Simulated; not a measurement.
# Single-point calculation of Ta

Ta (Fm-3m, 1 atom in the cell), computed with DFT, PBE, PAW with the program's default frozen-core files, scalar-relativistic, no spin polarisation.

Its volume is 0.58 times that of the source entry. It belongs to a series of runs on one base structure; here: volume scaled by 0.582, to set the pressure. Figures and captions count atoms from 1; the log counts them from 0 in places.

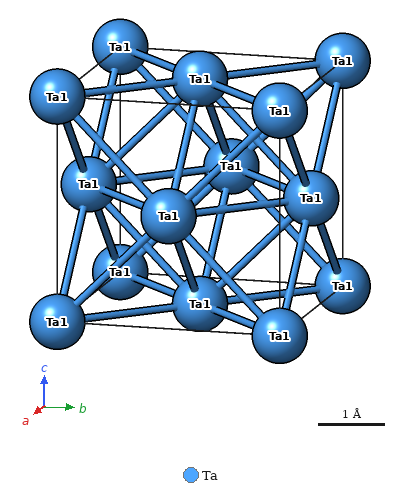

Figure 1. The structure (ball-and-stick view of the cell 4 times as large as that of the calculation, set on its symmetry axes, seen slightly off an axis; atoms are numbered from 1 in the order of the input). Near neighbours in the crystal (not all of them lie inside the picture): Ta has 12 Ta at 2.49 Å.

**Results in brief**

| quantity | value |
| --- | --- |
| outcome | converged |
| space group (tolerance 0.01 Å) | Fm-3m (225) |
| electrons treated | 13 |
| free energy | −9927.6533 eV |
| Fermi energy | 32.592 eV |
| pressure | 270.48 GPa |
| largest force (length of the vector) | under 0.001 eV/Å |
| hardware | 1 thread of Intel Xeon (Sapphire Rapids), 64 GiB of memory available, shared host |
| wall time | 1.8 s |
| peak memory | 0.33 GiB |

**Notes**

Spin–orbit coupling is left out, which matters for Ta. The cell is under a pressure of 270 GPa at this level, so it is not at its equilibrium volume.

**Input**
```yaml
crystal:
  lattice:
    - [0.0, 1.763464497, 1.763464497]
    - [1.763464497, 0.0, 1.763464497]
    - [1.763464497, 1.763464497, 0.0]
  atoms:
    - { symbol: Ta, position: [0.0, 0.0, 0.0] }
kpoints:
  mp_grid: { grid: [19, 19, 19] }
scf:
  occupations: { method: fermi_dirac, width: 0.05 }
hamiltonian:
  xc: pbe
  pseudopotentials: { kind: paw }
output:
  forces: true
  stress: true
  eigenvalues: true
```

Run as:
```bash
dft run input.yaml --threads 1 --pin off --max-ram 3584MiB --backend cpu --events-out ev --progress --plain --runs-dir out
```

**The program's output**
```
Engine: dft, x86_64-unknown-linux-gnu
Pseudopotentials: kind: paw
Pseudopotential: Ta, paw, valence charge 13, recommended cutoff 420 eV (normal), Ta.paw
Functional definition: PBE
  parameter kappa = 0.804
  parameter beta = 0.06672455060314922
  exchange = pbe_x(kappa = kappa, mu = beta*pi^2/3)
  correlation = pbe_c(beta = beta)
Crystal: 1 atoms, lattice volume = 10.968 Å³
Basis set: ecut = 420 eV, 181 PW (Γ), exchange–correlation on 36×36×36 points (8 copies of the dense FFT grid, shifted against one another)
Bands: 11, of which v1, the nominal top of the filled ones, is band 7 counted from 1 (6 counted from 0)
Symmetry: 48 space group operations
Space group: Fm-3m (ITA 225), of the structure as read, at distance tolerance 2.2e-5 Å
k-points: 220 of 6859
Non-local potential: Ta, projectors of the file, l = 0: 3, l = 1: 2, l = 2: 2, l = 3: 1
PAW form: soft (Blöchl's): semilocal exchange-correlation on the pseudo side does not see the compensation charge
PAW one-centre angular grid: Ta, 590 points (default); XC on 64 Gauss nodes
Initial density: superposition of atomic densities (neutral atoms: chi_scale 0, normalization atom), corrected by the library's trained network
Initial wavefunctions: pseudopotential atomic-orbital guess
Functional: x = pbe(κ = 0.804, μ = 0.2195149727645171), c = pbe(β = 0.06672455060314922)
SCF iter   1: F=—  HF=-9927.714304 eV  |F-HF|=—  |Δ(HF+E_count)|=         —  Δρ=4.57e-2  dr2=1.55e-1  ethr=1.77e-3  ⟨swp⟩=5.9  Hψ=13849  notcnv=0
preconditioner: auto → none  [metal: Δε(μ)=0.002 eV  Ē_g=29.351 eV  σ=0.050 eV  W_gap=0.01  n_scr=0 (ndim 8)  ℏωp=37.2 eV  f_vac=0.000  D(μ)=0.69/eV (n_scr^D=8)]
SCF iter   2: F=—  HF=-9927.663236 eV  |F-HF|=—  |Δ(HF+E_count)|=   5.11e-2  Δρ=1.97e-2  dr2=2.71e-2  ethr=1.19e-3  ⟨swp⟩=1.8  Hψ=4610  notcnv=0  defer=29
SCF iter   3: F=—  HF=-9927.653288 eV  |F-HF|=—  |Δ(HF+E_count)|=   9.95e-3  Δρ=7.37e-4  dr2=2.16e-5  ethr=2.09e-4  ⟨swp⟩=2.2  Hψ=3624  notcnv=0  defer=40
SCF iter   4: F=—  HF=-9927.653267 eV  |F-HF|=—  |Δ(HF+E_count)|=   2.09e-5  Δρ=2.13e-4  dr2=1.16e-6  ethr=1.66e-7  ⟨swp⟩=2.1  Hψ=3799  notcnv=0  defer=40
iter 5 did not close the SCF: its close was put off for the readings that it lacked (scf_convergence_deferred on its scf_iter line)
SCF iter   5: F=-9927.653268 eV  HF=-9927.653268 eV  |F-HF|=4.83e-8  |Δ(HF+E_count)|=   7.71e-7  Δρ=3.09e-5  dr2=7.73e-8  ethr=8.95e-9  ⟨swp⟩=2.3  Hψ=3831  notcnv=0  defer=40
SCF iter   6: F=-9927.653268 eV  HF=-9927.653268 eV  |F-HF|=9.30e-10  |Δ(HF+E_count)|=   3.23e-8  Δρ=4.16e-6  dr2=1.45e-9  ethr=5.95e-10  ⟨swp⟩=3.2  Hψ=9281  notcnv=0
SCF 1 converged in 6 iterations: F = -9927.653268 eV  dr2 = 1.45e-9
  greatest PAW one-centre occupation: 1.000 electrons in one spin orbital (limit 2), on the Ta atom at site 0 (counted from 0), in its partial waves of l = 0
```

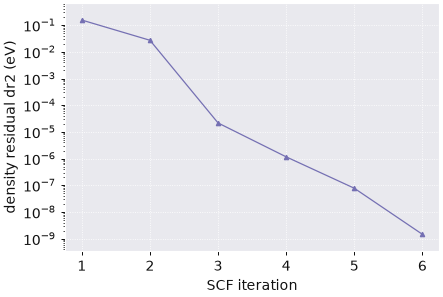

Figure 2. Convergence of the self-consistent field: density residual dr2 against the SCF iteration. The residual falls at every step.

```
SCF converged after 6 iterations
Free energy (F): -9927.653268 eV
Harris-Foulkes:  -9927.653268 eV  (|F-HF|=9.30e-10)
Internal energy: -9927.647005 eV  (E = F + TS)
E sigma→0 (E₀):  -9927.650136 eV
Entropy (-TS):   -0.006263 eV (-6.263 meV/atom)
Fermi energy:    32.591926 eV
--- Per-component energies (eV) ---
  E_band       = 67.038929
  E_kinetic    = 392.972724
  E_local      = -253.166432  (includes V_loc(G=0)·N_el)
  E_nonlocal   = 23.974037
  E_hartree    = 118.358057
  E_xc         = -226.288854
  E_vxc        = -214.458018  (∫ρ·V_xc dr)
  E_paw        = -8401.745916  (= ΣΔE_a)
  E_vpaw       = -119.000265  (= ΣTr[D̂ρ^β])
  E_aug_tail   = 0.000198  (compensation charges beyond the density's cutoff)
  E_ewald      = -1581.750818
  E_smearing   = -0.006263  (= −TS)
  E_closure    = 0.000000  (closes the sum)
  Σ components = -9927.653268   (vs F -9927.653268, Δ=0.00e0)
--- Forces (eV/Å), atoms counted from 1 ---
  atom   1  Ta     0.00000000     0.00000000     0.00000000
  max |Σ_I F_I| component: 9.86e-32 eV/Å
--- Stress (GPa, compression-positive) ---
      270.476164       0.000000      -0.000000
        0.000000     270.476164       0.000000
       -0.000000      -0.000000     270.476164
  P = ⅓ Tr σ = 270.4762 GPa (2704.762 kbar)
--- Band table (eV; the first three rows and the last of 220) ---
  k-point 0: bands = ["-34.9723", "0.8253", "0.8253", "0.8253", "22.8581", "32.0435", "32.0435", "32.0435", "38.0156", "38.0156", "45.5896"]
  k-point 1: bands = ["-34.9517", "0.6554", "0.8071", "0.8071", "23.0943", "31.8687", "32.1500", "32.1500", "37.8683", "37.8683", "46.0183"]
  k-point 2: bands = ["-34.8913", "0.1802", "0.7552", "0.7552", "23.7409", "31.4565", "32.4312", "32.4312", "37.5251", "37.5251", "47.1350"]
  k-point 219: bands = ["-33.8808", "-2.6275", "-2.4434", "-1.1110", "27.0846", "30.2710", "31.3580", "35.4533", "44.2070", "49.4853", "50.6339"]
```
